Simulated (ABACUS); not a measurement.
## Single-point calculation, with input and output: FeO2 (part 1 of 3)

FeO2 (3 atoms in the cell), computed with Kohn-Sham DFT of a periodic cell, PBE, PseudoDojo NC SR 0.4.1 PBE standard, spin-polarised (ABACUS 3.10.1).

It belongs to a series of runs on one base structure; here: basis = pw.

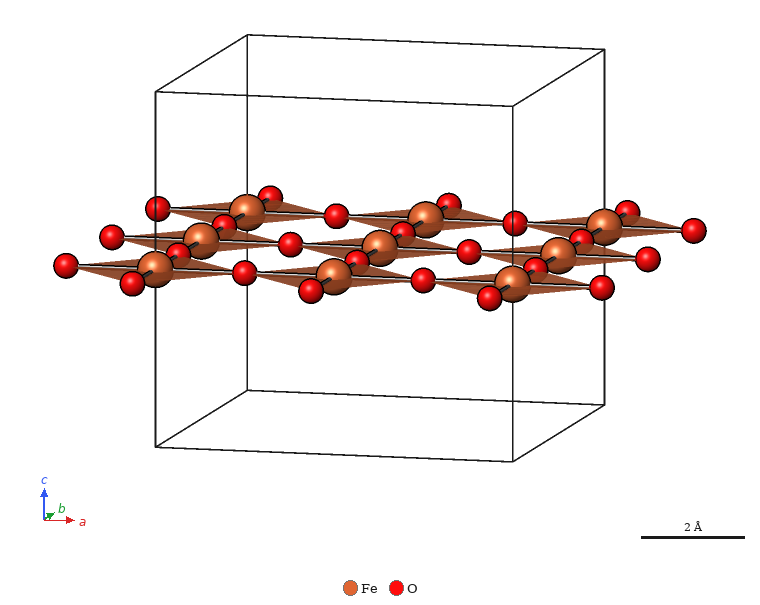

*The structure as given in the input (polyhedral view of the 2 × 2 repeat of the cell, with the vacuum cut short, seen slightly off an axis; polyhedra are completed across the faces of the cell). An atom can appear more than once, as a periodic image.*

**Input file**
```
INPUT_PARAMETERS
suffix              FeO2
calculation         scf
basis_type          pw
pseudo_dir          ./
symmetry            1
dft_functional      pbe
ecutwfc             90
pseudo_rcut         7
nspin               2
nbands              20
ks_solver           dav
smearing_method     fd
smearing_sigma      0.00367493
scf_thr             1e-08
scf_nmax            100
mixing_type         broyden
mixing_beta         0.2
cal_force           1
mixing_ndim         12
efield_flag         1
dip_cor_flag        1
efield_dir          2
efield_pos_max      0.97
efield_pos_dec      0.06
efield_amp          0
out_chg             1
out_pot             2
out_elf             1
```

**File STRU**
```
ATOMIC_SPECIES
Fe 55.8450 Fe.upf
O 15.9990 O.upf

LATTICE_CONSTANT
1.8897261246

LATTICE_VECTORS
3.5843700000 0.0000000000 0.0000000000
0.0000000000 3.5843700000 0.0000000000
0.0000000000 0.0000000000 23.8000000000

ATOMIC_POSITIONS
Direct

Fe
0.0
1
0.0000000000 0.0000000000 0.2941200000 1 1 1 mag 3

O
0.0
2
0.5000000000 0.0000000000 0.2941200000 1 1 1 mag 0
0.0000000000 0.5000000000 0.2941200000 1 1 1 mag 0
```

**File KPT**
```
K_POINTS
0
Gamma
6 6 1 0 0 0
```

Run as:
```bash
OMP_NUM_THREADS=1 mpirun -np 4 abacus > log
```

**The program's output**
```
ABACUS v3.10.1

               Atomic-orbital Based Ab-initio Computation at UStc

 ------------------------------------------------------------------------------------

 READING GENERAL INFORMATION
                           global_out_dir = OUT.FeO2/
                           global_in_card = INPUT
                               pseudo_dir = ./
                              orbital_dir =
                                    DSIZE = 4
                                    GSIZE = 1

 READING UNITCELL INFORMATION
                                    ntype = 2
                  lattice constant (Bohr) = 1.88973
              lattice constant (Angstrom) = 1

 READING ATOM TYPE 1
                               atom label = Fe
                      L=0, number of zeta = 1
                      L=1, number of zeta = 1
                      L=2, number of zeta = 1
             number of atom for this type = 1
               magnetization of element 1 = 3

 READING ATOM TYPE 2
                               atom label = O
                      L=0, number of zeta = 1
                      L=1, number of zeta = 1
                      L=2, number of zeta = 1
             number of atom for this type = 2
               magnetization of element 2 = 0

                        TOTAL ATOM NUMBER = 3
DIRECT COORDINATES
    atom                   x                   y                   z     mag                  vx                  vy                  vz
taud_Fe1            0.0000000000        0.0000000000        0.2941200000  3.0000        0.0000000000        0.0000000000        0.0000000000
taud_O1            0.5000000000        0.0000000000        0.2941200000  0.0000        0.0000000000        0.0000000000        0.0000000000
taud_O2            0.0000000000        0.5000000000        0.2941200000  0.0000        0.0000000000        0.0000000000        0.0000000000

                          Volume (Bohr^3) = 2063.48
                             Volume (A^3) = 305.775

 Lattice vectors: (Cartesian coordinate: in unit of a_0)
             +3.58437                  +0                  +0
                   +0            +3.58437                  +0
                   +0                  +0               +23.8
 Reciprocal vectors: (Cartesian coordinate: in unit of 2 pi/a_0)
            +0.278989                  -0                  +0
                   -0           +0.278989                  -0
                   +0                  -0          +0.0420168
 The esolver type has been set to : ksdft_pw

                PAO radial cut off (Bohr) = 7

 Read in pseudopotential file is Fe.upf
                     pseudopotential type = NC
          exchange-correlation functional = PBE
                 nonlocal core correction = 1
                        valence electrons = 16
                                     lmax = 2
                           number of zeta = 4
                     number of projectors = 6
                           L of projector = 0
                           L of projector = 0
                           L of projector = 1
                           L of projector = 1
                           L of projector = 2
                           L of projector = 2
                PAO radial cut off (Bohr) = 7

 Read in pseudopotential file is O.upf
                     pseudopotential type = NC
          exchange-correlation functional = PBE
                 nonlocal core correction = 1
                        valence electrons = 6
                                     lmax = 2
                           number of zeta = 2
                     number of projectors = 5
                           L of projector = 0
                           L of projector = 0
                           L of projector = 1
                           L of projector = 1
                           L of projector = 2
     initial pseudo atomic orbital number = 18
 The readin total magnetization is 3

 SETUP THE ELECTRONS NUMBER
            electron number of element Fe = 16
      total electron number of element Fe = 16
             electron number of element O = 6
       total electron number of element O = 12
            AUTOSET number of electrons:  = 28
                           occupied bands = 14
                                   NBANDS = 20
                                   NLOCAL = 27

%%%%%%%%%%%%%%%%%%%%%%%%%%%%%%%%%%%%%%%%%%%%%%%%%%%%%%%%%%%%%%%%%%%%%%%%%%%%%%%%%%%%%%%%%%%%%%%%%%%%%%%%%%
 Warning: the number of valence electrons in pseudopotential > 8 for Fe: [Ar] 3d6 4s2
 Pseudopotentials with additional electrons can yield (more) accurate outcomes, but may be less efficient.
 If you're confident that your chosen pseudopotential is appropriate, you can safely ignore this warning.
%%%%%%%%%%%%%%%%%%%%%%%%%%%%%%%%%%%%%%%%%%%%%%%%%%%%%%%%%%%%%%%%%%%%%%%%%%%%%%%%%%%%%%%%%%%%%%%%%%%%%%%%%%

 SETUP THE PLANE WAVE BASIS
 energy cutoff for charge/potential (unit:Ry) = 360
            fft grid for charge/potential = [ 45, 45, 288 ]
                        fft grid division = [ 1, 1, 1 ]
        big fft grid for charge/potential = [ 45, 45, 288 ]
                                     nbxx = 145800
                                     nrxx = 145800

 SETUP PLANE WAVES FOR CHARGE/POTENTIAL
                    number of plane waves = 238143
                         number of sticks = 1313

 PARALLEL PW FOR CHARGE/POTENTIAL
     PROC   COLUMNS(POT)             PW
        1            328          59542
        2            328          59530
        3            329          59545
        4            328          59526
 --------------- sum -------------------
        4           1313         238143
                            number of |g| = 13197
                                  max |g| = 32.5638
                                  min |g| = 0.0778349

----------- Double Check Mixing Parameters Begin ------------
mixing_type: broyden
mixing_beta: 0.2
mixing_gg0: 1
mixing_gg0_min: 0.1
mixing_beta_mag: 0.8
mixing_gg0_mag: 0
mixing_ndim: 12
----------- Double Check Mixing Parameters End ------------

 SETUP K-POINTS
                                    nspin = 2
                   Input type of k points = Monkhorst-Pack(Gamma)
                                   nkstot = 36
                               nkstot_ibz = 20
K-POINTS REDUCTION ACCORDING TO SYMMETRY
     IBZ    DIRECT_X    DIRECT_Y    DIRECT_Z  WEIGHT  ibz2bz
       1  0.00000000  0.00000000  0.00000000  0.0278       0
       2  0.16666667  0.00000000  0.00000000  0.0556       1
       3  0.33333333  0.00000000  0.00000000  0.0556       2
       4  0.50000000  0.00000000  0.00000000  0.0278       3
       5  0.00000000  0.16666667  0.00000000  0.0556       6
       6  0.16666667  0.16666667  0.00000000  0.0556       7
       7  0.33333333  0.16666667  0.00000000  0.0556       8
       8  0.50000000  0.16666667  0.00000000  0.0556       9
       9  0.33333333 -0.16666667  0.00000000  0.0556      10
      10 -0.16666667  0.16666667  0.00000000  0.0556      11
      11  0.00000000  0.33333333  0.00000000  0.0556      12
      12  0.16666667  0.33333333  0.00000000  0.0556      13
      13  0.33333333  0.33333333  0.00000000  0.0556      14
      14  0.50000000  0.33333333  0.00000000  0.0556      15
      15 -0.33333333  0.33333333  0.00000000  0.0556      16
      16 -0.16666667  0.33333333  0.00000000  0.0556      17
      17  0.00000000  0.50000000  0.00000000  0.0278      18
      18  0.16666667  0.50000000  0.00000000  0.0556      19
      19  0.33333333  0.50000000  0.00000000  0.0556      20
      20  0.50000000  0.50000000  0.00000000  0.0278      21

                               nkstot now = 20
[... K-POINTS DIRECT COORDINATES: 20 rows ...]

           k-point number in this process = 20
       minimum distributed K point number = 20
                             nks(nspin=2) = 40
                          nkstot(nspin=2) = 40

[... K-POINTS CARTESIAN COORDINATES: 40 rows ...]

[... K-POINTS DIRECT COORDINATES: 40 rows ...]

 SETUP PLANE WAVES FOR WAVE FUNCTIONS
     energy cutoff for wavefunc (unit:Ry) = 90
              fft grid for wave functions = [ 45, 45, 288 ]
                    number of plane waves = 36405
                         number of sticks = 373

 PARALLEL PW FOR WAVE FUNCTIONS
     PROC   COLUMNS(POT)             PW
        1             94           9114
        2             93           9095
        3             93           9097
        4             93           9099
 --------------- sum -------------------
        4            373          36405

 SETUP NONLOCAL PSEUDOPOTENTIALS IN PLANE WAVE BASIS
 Fe non-local projectors:
 projector 1 L=0
 projector 2 L=0
 projector 3 L=1
 projector 4 L=1
 projector 5 L=2
 projector 6 L=2
 O non-local projectors:
 projector 1 L=0
 projector 2 L=0
 projector 3 L=1
 projector 4 L=1
 projector 5 L=2
      TOTAL NUMBER OF NONLOCAL PROJECTORS = 44

 Init Non-Local PseudoPotential table :
 Init Non-Local-Pseudopotential done.

                                     npwx = 7572

 Make real space PAO into reciprocal space.
       max mesh points in Pseudopotential = 701
     dq(describe PAO in reciprocal space) = 0.01
                                    max q = 1143

 number of pseudo atomic orbitals for Fe is 4
WARNING: norm of atomic wavefunction # 3 of atomic type Fe is 0.999976, renormalized
WARNING: norm of atomic wavefunction # 4 of atomic type Fe is 0.996498, renormalized

 number of pseudo atomic orbitals for O is 2
WARNING: norm of atomic wavefunction # 2 of atomic type O is 0.999977, renormalized

 -------------------------------------------
 SELF-CONSISTENT
 -------------------------------------------
                                 init_chg = atomic

 Adding external electric field:
         Computed dipole along efield_dir = 2
                   Elec. dipole (Ry a.u.) = -1.57891
                     Ion dipole (Ry a.u.) = -1.57891
                   Total dipole (Ry a.u.) = 5.64813e-09
                 Potential amplitute (Ry) = -4.77572e-07
                      Total length (Bohr) = 42.277

 PW ALGORITHM --------------- ION=   1  ELEC=   1--------------------------------

          total magnetism (Bohr mag/cell) = 3.9999
       absolute magnetism (Bohr mag/cell) = 4.0409
                        nelec for spin up = 15.9999
                      nelec for spin down = 12.0001

 Adding external electric field:
         Computed dipole along efield_dir = 2
                   Elec. dipole (Ry a.u.) = -1.57884
                     Ion dipole (Ry a.u.) = -1.57891
                   Total dipole (Ry a.u.) = -7.82934e-05
                 Potential amplitute (Ry) = 0.00662001
                      Total length (Bohr) = 42.277

 Density error is 1.90500729173
                          Error Threshold = 0.01
----------------------------------------------------------
     Energy           Rydberg                 eV
----------------------------------------------------------
 E_KohnSham     -316.4855890455      -4306.0073459048
 E_Harris       -319.9974239790      -4353.7883114362
 E_Fermi        -0.4185289388        -5.6943783459
----------------------------------------------------------

 PW ALGORITHM --------------- ION=   1  ELEC=   2--------------------------------
          total magnetism (Bohr mag/cell) = 3.92085254424
       absolute magnetism (Bohr mag/cell) = 3.94902571531
                        nelec for spin up = 15.9604262721
                      nelec for spin down = 12.0395737279

 Adding external electric field:
         Computed dipole along efield_dir = 2
                   Elec. dipole (Ry a.u.) = -1.57879180011
                     Ion dipole (Ry a.u.) = -1.57891464628
                   Total dipole (Ry a.u.) = -0.000122846165516
                 Potential amplitute (Ry) = 0.010387123097
                      Total length (Bohr) = 42.2769528596

 Density error is 0.106413007379
                          Error Threshold = 0.00680359747046
----------------------------------------------------------
     Energy           Rydberg                 eV
----------------------------------------------------------
 E_KohnSham     -316.6662945409      -4308.4659703029
 E_Harris       -307.7992017903      -4187.8229841992
 E_Fermi        -0.4683095470        -6.3716782673
----------------------------------------------------------

 PW ALGORITHM --------------- ION=   1  ELEC=   3--------------------------------
          total magnetism (Bohr mag/cell) = 4.19431088197
       absolute magnetism (Bohr mag/cell) = 4.22032958057
                        nelec for spin up = 16.097155441
                      nelec for spin down = 11.902844559

 Adding external electric field:
         Computed dipole along efield_dir = 2
                   Elec. dipole (Ry a.u.) = -1.5787116231
                     Ion dipole (Ry a.u.) = -1.57891464628
                   Total dipole (Ry a.u.) = -0.000203023180138
                 Potential amplitute (Ry) = 0.0171664028322
                      Total length (Bohr) = 42.2769528596

 Density error is 0.0573400082931
                          Error Threshold = 0.000380046454926
```

Timing: the PBE single point behind this (3 atoms in its input) took 3.5 min on 4 MPI ranks of Intel Xeon 6975P-C (Granite Rapids). The host was shared with other jobs, which can slow a run.
